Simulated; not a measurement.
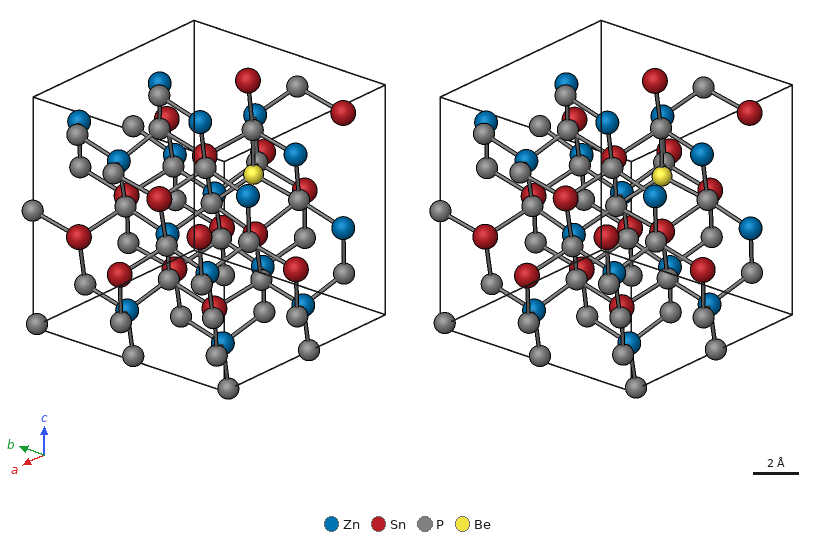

Two geometries of a defect cell of composition Zn$_{16}$Sn$_{16}$P$_{32}$Be (cell charge +1), drawn at one scale. One is the start of a relaxation, the other its converged end. The picture is a ball-and-stick view of the cell of the calculation (origin shifted), seen from a free direction.

Computed with DFT, PBEsol, PAW, plane waves. (plane-wave cutoff 420 eV; k-point mesh 1 × 1 × 1; mesh shifted by (0.25, 0.25, 0.25); collinear spin; atoms relaxed in a fixed cell; force threshold 0.03 eV/Å; at most 80 steps)

### Which one is relaxed?

The left one is the relaxed one. The atoms of the start lie slightly off their symmetric places, so part of the fall in energy undoes that. The largest move is that of a P atom, 0.18 Å along [−2 0 1]. Largest moves by element: P 0.18 Å, Sn 0.18 Å, Be 0.12 Å, Zn 0.06 Å. The cell doesn't change. Some distances before and after: Be–P 2.468 → 2.314 Å, Be–P 2.414 → 2.274 Å, P–Sn 2.509 → 2.634 Å, Be–P 2.421 → 2.299 Å. Bond angles that change, for instance: P–Sn–P 108.1° → 98.5°, P–Sn–P 110.9° → 102.0°, Sn–P–Sn 103.3° → 111.8°. The energy falls by 0.863 eV per cell of the calculation in 5 geometry steps. The largest force component goes from 1.2 to 0.022 eV/Å.

Limits of the set-up: the cell is charged, on a uniform background, and energies carry no finite-size correction.

Time and hardware: the run behind this (65 atoms in its input, 3 SCF iterations) needed 6.6 s (wall time) on one NVIDIA GB200 GPU, with 8 threads of Arm Neoverse V2. Launch command: `dft run in.yaml --threads 8 --pin off --max-ram 118750MiB --runs-dir r --events-out ev --progress --plain --backend cuda --devices 0, --max-vram 170GiB`. The host was shared with other jobs. The program was a development build.
